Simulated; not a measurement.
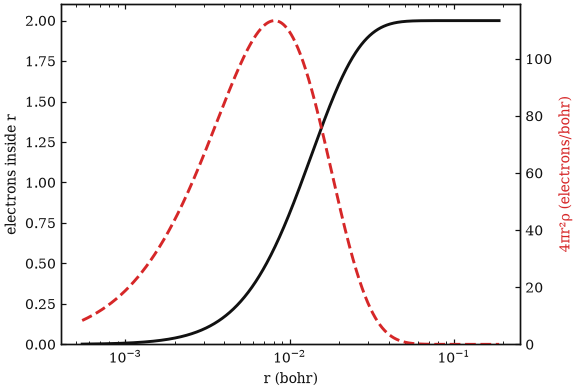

The U⁹⁰⁺ ion in the configuration 1s2. The calculation used the in-house radial solver at this level: scalar-relativistic Kohn-Sham, PBE, spin-polarised, spherical densities, point nucleus.

The plot shows the number of electrons inside radius r (solid) and the radial density 4πr²ρ (dashed).

**What does the plot show?**

The count levels off at 2 electrons. Half of them lie within 0.0118 bohr, 90 % within 0.0251 bohr and 99 % within 0.0412 bohr. The radial density has a single maximum, so no shell boundary shows.

Timing: the run behind this took 0.05 s on one thread (processor not recorded).
